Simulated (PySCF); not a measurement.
C$_{3}$H$_{9}$NOSi

The calculation's input:

```
{"job": {"kind": "nmr", "xc": "PBE0", "basis": "pcSseg-1", "pop": false}, "charge": 0, "multiplicity": 1}
C     -2.104370    -0.510149     0.555387
C     -1.200806     0.114056    -0.522223
O     -0.919213     1.456446    -0.244195
C      0.059822    -0.715633    -0.620238
N      1.176967    -0.290593    -0.298016
Si     2.663782     0.382153     0.139425
H     -2.367954    -1.529588     0.287556
H     -1.588391    -0.512656     1.513026
H     -3.010378     0.081951     0.649215
H     -1.722201     0.079100    -1.488965
H     -0.035644     1.487076     0.154365
H     -0.093971    -1.747742    -0.959463
H      2.587576     0.463705     1.598312
H      2.769980     1.706136    -0.479609
H      3.784801    -0.464261    -0.284575
```

Launched as:

```sh
OMP_NUM_THREADS=1 python ens_run.py task.json out
```

Geometry: GFN2-xTB.

Method: PBE0/pcSseg-1, SCF density, gas phase, non-relativistic (PySCF 2.14.0).

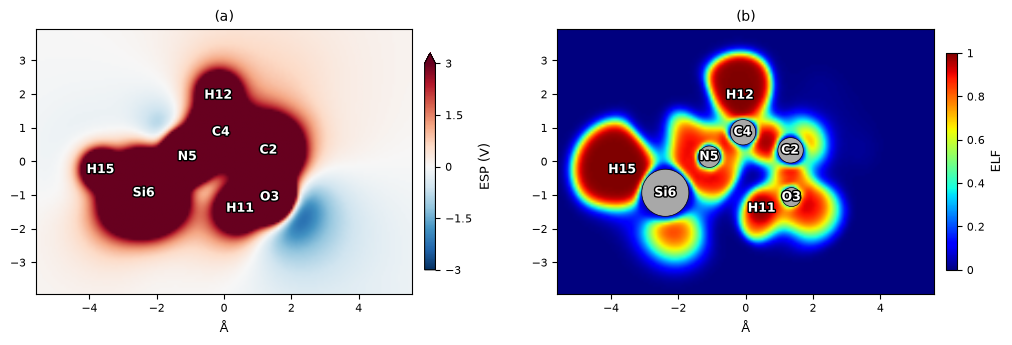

Figure 1. (a) molecular electrostatic potential; (b) electron localisation function on the plane of atoms C2, C4 and H12. Grey discs cover the atomic cores in the ELF map.

Question: What does the map show?

Answer: Atoms in the plane: C, O, N, Si and H.
C–N (1.24 Å): the ELF peaks at about 0.90 between the atoms (a multiple bond).
C–O (1.40 Å): the ELF peaks at about 0.90 between the atoms; a polar covalent bond.
C–C (1.51 Å): the ELF peaks at about 0.95 between the atoms: localised, covalent bonding.
Si–N (1.69 Å): the ELF peaks at about 0.90 between the atoms: a polar covalent bond.
O–H (0.97 Å): the ELF climbs to about 1 towards the hydrogen, as it does in any bond to H (an ordinary covalent bond to hydrogen).
The ELF also peaks beside O3, away from the bonds: lone-pair regions.
In this plane, outside the dense part of the molecule, the potential is most negative (−2.2 V) near O3.

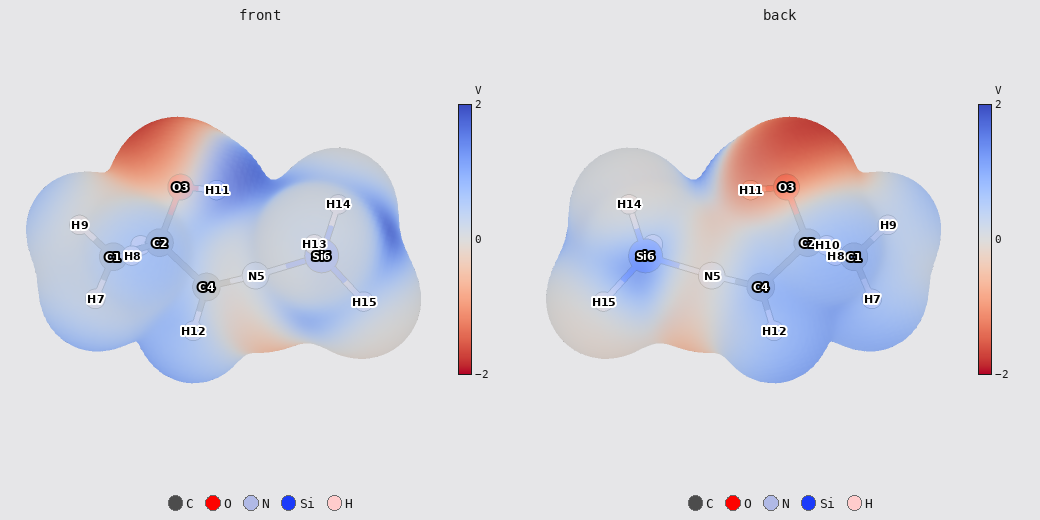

Figure 2. The molecular electrostatic potential painted on the density surface at 0.002 e/bohr³, seen from the front and from behind; red is negative and blue positive.

Question: Which sites attract a positive test charge, and which a negative one?

Answer: A positive charge is drawn to the negative regions and a negative charge to the positive ones. The most negative region (about −1.7 V) lies over O3, the most positive (about +1.6 V) over Si6 and H11. O3 is a likely acceptor of a hydrogen bond.

Cost: the PBE0/pcSseg-1 NMR shielding run behind this (15 atoms in its input) took 15 s (wall time) on one thread of Intel Xeon Platinum 8581C, with a peak memory of 0.76 GiB. The host was shared with other jobs, which can slow a run.
